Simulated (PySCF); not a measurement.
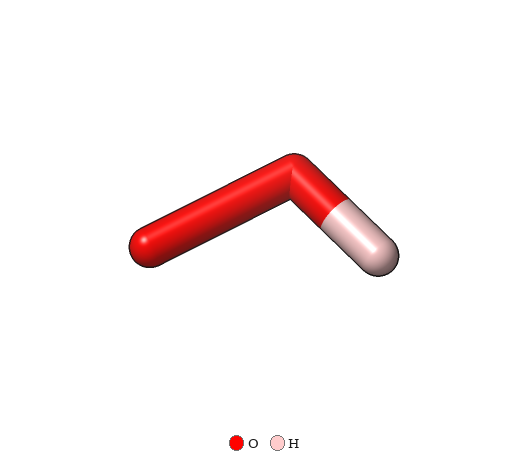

State: neutral, doublet. Computed geometry: PBE0-D3(BJ)/def2-SVP optimisation. No frequency run is at hand to confirm it as a minimum.

Give the structural formula.

SMILES: [O]O

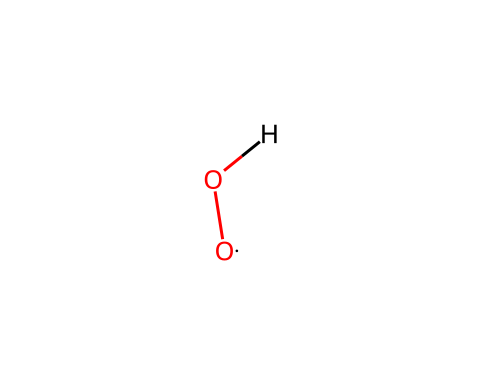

Time and hardware: the PBE0-D3(BJ)/def2-SVP geometry optimisation behind this (3 atoms in its input) needed 1.6 s of wall time on one thread (processor not recorded).
